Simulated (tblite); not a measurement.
**Run report: C₇H₁₇NSi, geometry relaxation (part 1 of 2)**

The run: geometry relaxation of C₇H₁₇NSi, SMILES C=CN([SiH3])[C@@H](C)C(C)C. Method and program: GFN2-xTB geometry optimisation, gas phase (tblite 0.8.0).

It belongs to a series of runs on one base structure; here: H on C replaced by iPr.

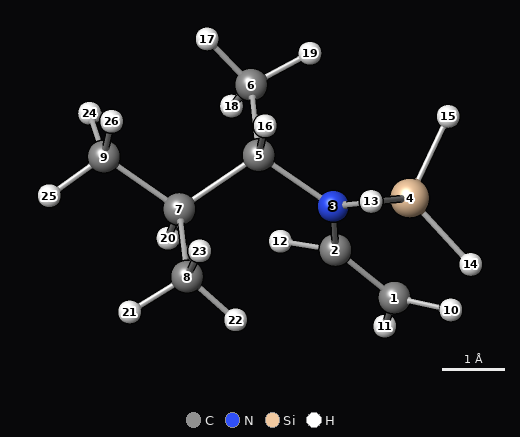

Figure 1. The structure as given in the input (ball-and-stick view, seen at a tilt; atoms are numbered from 1 in the order of the input).

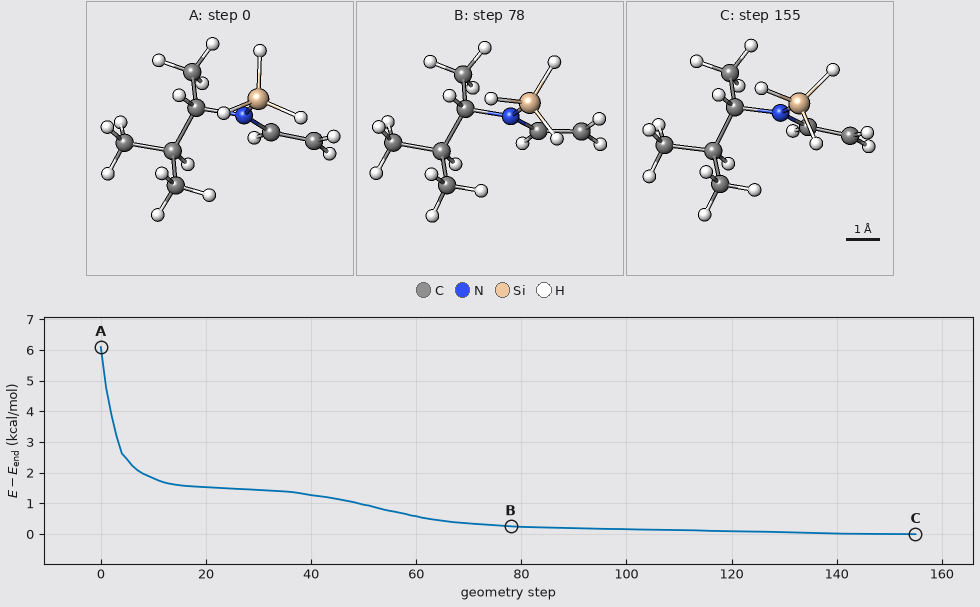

Figure 2. Frames of the relaxation (ball-and-stick view, seen at a tilt) above the curves, on which the letters mark them (steps are counted from 0).

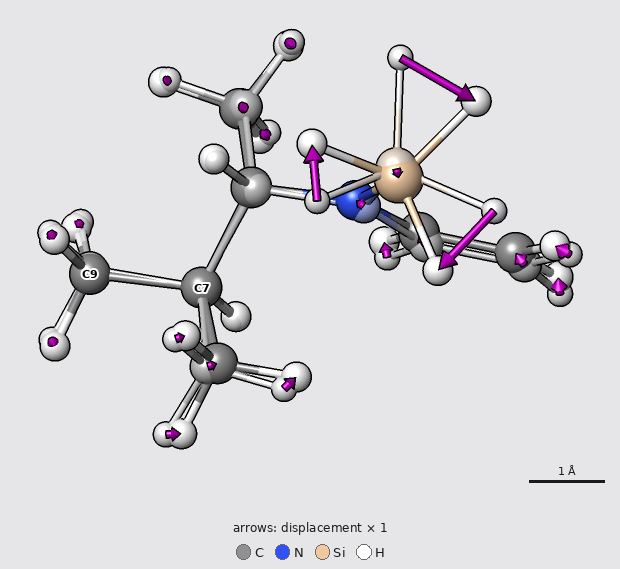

Figure 3. Start (faint) and end (solid) with the displacements as pink arrows, at true length (ball-and-stick view, seen at a tilt). The two geometries are laid on each other by the best rigid fit. The largest move after the best rigid fit is that of H15, 1.17 Å. By element the largest moves are H 1.17 Å, C 0.22 Å, Si 0.14 Å, N 0.13 Å. Among the contacts that change: N3–C5 1.514 → 1.456 Å, C5–C7 1.567 → 1.543 Å, Si4–H15 1.486 → 1.465 Å, C1–C2 1.345 → 1.328 Å. Among the angles that change: Si4–N3–C5 112.6° → 122.0°, C2–N3–Si4 127.6° → 121.3°, N3–C5–H16 111.3° → 106.3°. Over 155 geometry steps the energy falls by 6.10 kcal/mol. The largest force component goes from 1 to 0.007 eV/Å. (Atoms are counted from 1 in the order of the input.)

The input and output of the run follow.

**Input**
```
{"job": {"kind": "relax", "xc": "GFN2-xTB", "basis": "xTB"}, "charge": 0, "multiplicity": 1}
C      3.060200     1.212300    -0.060600
C      1.826800     0.782200     0.259700
N      1.093300    -0.302300    -0.211800
Si     1.588700    -1.486500    -1.368200
C     -0.283100    -0.582000     0.354400
C     -0.155100    -0.967900     1.829400
C     -1.259900     0.619500     0.115700
C     -1.413000     0.947900    -1.367200
C     -2.644400     0.338000     0.712000
H      3.659000     0.741200    -0.813700
H      3.468400     2.082500     0.434900
H      1.306400     1.334500     1.046300
H      0.436500    -1.781400    -2.243300
H      2.741200    -1.000300    -2.161000
H      1.947400    -2.707600    -0.601200
H     -0.745300    -1.449400    -0.132700
H     -1.082200    -1.392300     2.214400
H      0.099300    -0.109200     2.456700
H      0.631200    -1.718400     1.979700
H     -0.867500     1.515800     0.621700
H     -2.137000     1.767600    -1.511500
H     -0.473000     1.266400    -1.814100
H     -1.778700     0.083100    -1.917900
H     -2.616200     0.253600     1.800600
H     -3.340000     1.162400     0.480200
H     -3.084000    -0.587000     0.317400
```

The first line tells a small driver script what to run in tblite; the rest is the geometry in Å.

Launched with:
```bash
OMP_NUM_THREADS=1 python <driver script> task.json out
```

**What the program printed**
```
step      E/eV     max force
  0    -770.49315    1.136
  1    -770.55013    0.895
  2    -770.58814    0.668
  3    -770.61930    0.420
  4    -770.64347    0.262
  5    -770.65180    0.272
  6    -770.66095    0.257
  7    -770.66734    0.196
  8    -770.67197    0.139
  9    -770.67531    0.158
 10    -770.67858    0.164
 11    -770.68176    0.147
 12    -770.68438    0.112
 13    -770.68614    0.077
 14    -770.68742    0.086
 15    -770.68848    0.098
 16    -770.68931    0.072
 17    -770.68990    0.050
 18    -770.69035    0.047
 19    -770.69077    0.052
 20    -770.69123    0.066
 21    -770.69172    0.060
 22    -770.69218    0.044
 23    -770.69259    0.045
 24    -770.69297    0.049
 25    -770.69332    0.047
 26    -770.69364    0.040
 27    -770.69394    0.031
 28    -770.69428    0.043
 29    -770.69470    0.053
 30    -770.69515    0.052
 31    -770.69557    0.035
 32    -770.69595    0.037
 33    -770.69633    0.040
 34    -770.69675    0.052
 35    -770.69723    0.057
 36    -770.69782    0.052
 37    -770.69865    0.070
 38    -770.69983    0.099
 39    -770.70122    0.092
 40    -770.70246    0.073
 41    -770.70341    0.062
 42    -770.70425    0.073
 43    -770.70529    0.101
 44    -770.70654    0.091
 45    -770.70791    0.084
 46    -770.70935    0.092
 47    -770.71087    0.116
 48    -770.71218    0.145
 49    -770.71413    0.100
 50    -770.71599    0.062
 51    -770.71717    0.072
 52    -770.71926    0.097
 53    -770.72117    0.098
 54    -770.72315    0.086
 55    -770.72468    0.099
 56    -770.72599    0.084
 57    -770.72749    0.101
 58    -770.72906    0.089
 59    -770.73114    0.089
 60    -770.73223    0.092
 61    -770.73416    0.100
 62    -770.73545    0.081
 63    -770.73664    0.081
 64    -770.73764    0.086
 65    -770.73875    0.083
 66    -770.73978    0.085
 67    -770.74059    0.065
 68    -770.74119    0.059
 69    -770.74173    0.072
 70    -770.74230    0.073
 71    -770.74299    0.058
 72    -770.74343    0.037
 73    -770.74395    0.051
 74    -770.74448    0.059
 75    -770.74507    0.056
 76    -770.74561    0.043
 77    -770.74609    0.047
 78    -770.74652    0.050
 79    -770.74694    0.062
 80    -770.74730    0.048
 81    -770.74755    0.029
 82    -770.74773    0.028
 83    -770.74790    0.037
 84    -770.74808    0.040
 85    -770.74824    0.028
 86    -770.74838    0.027
 87    -770.74853    0.032
 88    -770.74875    0.048
 89    -770.74902    0.050
 90    -770.74925    0.031
 91    -770.74942    0.027
 92    -770.74956    0.024
 93    -770.74974    0.038
 94    -770.74995    0.037
 95    -770.75009    0.024
 96    -770.75016    0.017
 97    -770.75020    0.020
 98    -770.75026    0.031
 99    -770.75041    0.040
100    -770.75065    0.037
101    -770.75085    0.029
102    -770.75098    0.024
103    -770.75108    0.020
104    -770.75119    0.025
105    -770.75131    0.023
106    -770.75142    0.019
107    -770.75151    0.015
108    -770.75158    0.017
109    -770.75165    0.019
110    -770.75172    0.018
111    -770.75181    0.020
112    -770.75196    0.025
113    -770.75219    0.029
114    -770.75247    0.032
115    -770.75273    0.030
116    -770.75293    0.026
117    -770.75310    0.024
118    -770.75327    0.027
119    -770.75340    0.028
120    -770.75350    0.022
121    -770.75360    0.023
122    -770.75374    0.024
123    -770.75388    0.017
124    -770.75398    0.019
125    -770.75405    0.018
126    -770.75414    0.018
127    -770.75427    0.020
128    -770.75447    0.026
129    -770.75470    0.029
130    -770.75492    0.030
131    -770.75512    0.029
132    -770.75532    0.037
133    -770.75552    0.032
134    -770.75580    0.026
135    -770.75595    0.025
136    -770.75620    0.034
137    -770.75642    0.027
138    -770.75661    0.030
139    -770.75675    0.028
140    -770.75684    0.024
141    -770.75692    0.017
142    -770.75700    0.015
143    -770.75705    0.017
144    -770.75713    0.019
145    -770.75719    0.019
146    -770.75724    0.016
147    -770.75729    0.011
148    -770.75733    0.012
149    -770.75737    0.014
150    -770.75742    0.014
151    -770.75746    0.013
152    -770.75751    0.011
153    -770.75754    0.016
154    -770.75757    0.010
155    -770.75759    0.008
```

**Trajectory as extended XYZ (Å, eV, eV/Å), 9 of the 156 frames kept, from step=0 to step=155**
```
26
Properties=species:S:1:pos:R:3:forces:R:3 step=0 energy=-770.49315
C     3.0602    1.2123   -0.0606   -1.0430  -0.3900   0.1570
C     1.8268    0.7822    0.2597    0.0260   0.1080   0.3140
N     1.0933   -0.3023   -0.2118   -0.9560  -0.0530   0.0820
Si    1.5887   -1.4865   -1.3682    0.4350  -0.1720  -0.1640
C    -0.2831   -0.5820    0.3544    0.5540   0.9860   0.1090
C    -0.1551   -0.9679    1.8294    0.1650   0.0780   0.4200
C    -1.2599    0.6195    0.1157    0.1270  -0.0790   0.3260
C    -1.4130    0.9479   -1.3672   -0.1550   0.2120  -0.2010
C    -2.6444    0.3380    0.7120   -0.3910   0.0240   0.0830
H     3.6590    0.7412   -0.8137    0.0850  -0.0400  -0.0370
H     3.4684    2.0825    0.4349   -0.1150  -0.2310  -0.1370
H     1.3064    1.3345    1.0463    0.0730  -0.1270  -0.2150
H     0.4365   -1.7814   -2.2433    0.1930   0.0580   0.0690
H     2.7412   -1.0003   -2.1610   -0.3530  -0.1380   0.2160
H     1.9474   -2.7076   -0.6012   -0.0120   0.1310  -0.2290
H    -0.7453   -1.4494   -0.1327    0.4870   0.1510  -0.3120
H    -1.0822   -1.3923    2.2144    0.0370   0.0430  -0.1370
H     0.0993   -0.1092    2.4567   -0.0240  -0.0530  -0.1470
H     0.6312   -1.7184    1.9797   -0.1660   0.2010  -0.2520
H    -0.8675    1.5158    0.6217    0.0360  -0.2070  -0.0690
H    -2.1370    1.7676   -1.5115    0.2770  -0.3290   0.1520
H    -0.4730    1.2664   -1.8141    0.0390  -0.0910   0.0980
H    -1.7787    0.0831   -1.9179    0.0160  -0.0140   0.0280
H    -2.6162    0.2536    1.8006    0.1000   0.0070  -0.1640
H    -3.3400    1.1624    0.4802    0.3550  -0.3160   0.0000
H    -3.0840   -0.5870    0.3174    0.2120   0.2400   0.0110
26
Properties=species:S:1:pos:R:3:forces:R:3 step=19 energy=-770.69077
C     2.9689    1.1566   -0.0584    0.0040  -0.0030   0.0040
C     1.7475    0.7635    0.2823    0.0070  -0.0120  -0.0300
N     1.0222   -0.2898   -0.2403    0.0090   0.0010  -0.0060
Si    1.6041   -1.4810   -1.3588   -0.0360   0.0130   0.0050
C    -0.2858   -0.5341    0.3588    0.0010  -0.0090  -0.0010
C    -0.1396   -0.9306    1.8301   -0.0080  -0.0040  -0.0070
C    -1.2533    0.6470    0.1420    0.0130  -0.0140  -0.0230
C    -1.3859    0.9425   -1.3511    0.0040   0.0040  -0.0040
C    -2.6310    0.3398    0.7247    0.0050   0.0080  -0.0060
H     3.5591    0.6616   -0.8078   -0.0190   0.0040   0.0360
H     3.4180    2.0097    0.4183   -0.0310  -0.0200   0.0000
H     1.2231    1.3183    1.0510    0.0390  -0.0070  -0.0330
H     0.4820   -1.7804   -2.2544    0.0140  -0.0050   0.0010
H     2.7253   -0.9679   -2.1307   -0.0040   0.0190  -0.0140
H     1.9946   -2.7068   -0.6464    0.0210   0.0040   0.0000
H    -0.7102   -1.3951   -0.1707    0.0120   0.0100   0.0080
H    -1.0613   -1.3721    2.1959   -0.0040   0.0010   0.0390
H     0.1111   -0.0726    2.4491   -0.0070  -0.0100   0.0160
H     0.6531   -1.6694    1.9261    0.0220   0.0130  -0.0050
H    -0.8555    1.5379    0.6397   -0.0240  -0.0170  -0.0060
H    -2.0851    1.7594   -1.5138    0.0060   0.0210   0.0010
H    -0.4266    1.2194   -1.7805    0.0130  -0.0180   0.0150
H    -1.7578    0.0638   -1.8746    0.0040   0.0100  -0.0070
H    -2.5966    0.2474    1.8059   -0.0040   0.0050   0.0170
H    -3.3219    1.1417    0.4776   -0.0270   0.0220  -0.0030
H    -3.0194   -0.5861    0.3061   -0.0130  -0.0140   0.0050
26
Properties=species:S:1:pos:R:3:forces:R:3 step=39 energy=-770.70122
C     2.9709    1.1130   -0.0279   -0.0310  -0.0220  -0.0070
C     1.7261    0.7516    0.2616    0.0040   0.0370   0.0100
N     1.0011   -0.3069   -0.2519    0.0610   0.0080   0.0580
Si    1.5976   -1.4683   -1.3932    0.0250   0.0370   0.0120
C    -0.2976   -0.5532    0.3702    0.0880   0.0090  -0.0260
C    -0.1236   -0.9155    1.8480   -0.0010   0.0180   0.0110
C    -1.2661    0.6267    0.1479    0.0250  -0.0080  -0.0060
C    -1.3595    0.9486   -1.3417   -0.0110   0.0130  -0.0460
C    -2.6556    0.3365    0.7109   -0.0130  -0.0080   0.0170
H     3.5936    0.5750   -0.7197   -0.0130   0.0130   0.0400
H     3.4002    1.9879    0.4299   -0.0300  -0.0710  -0.0180
H     1.1745    1.3465    0.9795    0.0600  -0.0010  -0.0290
H     0.4554   -1.8653   -2.2176   -0.0360  -0.0010  -0.0100
H     2.6187   -0.8496   -2.2311   -0.0420  -0.0190   0.0040
H     2.1239   -2.6584   -0.7090    0.0400   0.0140   0.0020
H    -0.7139   -1.4260   -0.1415   -0.0550  -0.0140   0.0010
H    -1.0245   -1.3847    2.2336    0.0220  -0.0050   0.0120
H     0.0942   -0.0340    2.4468   -0.0170   0.0020   0.0070
H     0.7080   -1.6105    1.9587   -0.0600   0.0010  -0.0350
H    -0.8730    1.5075    0.6661   -0.0120   0.0160  -0.0150
H    -1.9840    1.8243   -1.5026   -0.0130   0.0040   0.0060
H    -0.3743    1.1481   -1.7540    0.0190   0.0290   0.0090
H    -1.7897    0.1132   -1.8893   -0.0320  -0.0300   0.0250
H    -2.6385    0.2711    1.7951    0.0140  -0.0080   0.0180
H    -3.3334    1.1420    0.4353   -0.0160  -0.0250   0.0000
H    -3.0515   -0.5971    0.3161    0.0230   0.0110  -0.0370
```

The GFN2-xTB geometry optimisation behind this (26 atoms in its input) took 1.5 s of wall time on one thread of Intel Xeon 6975P-C, with a peak memory of 0.18 GiB. The host was shared with other jobs.
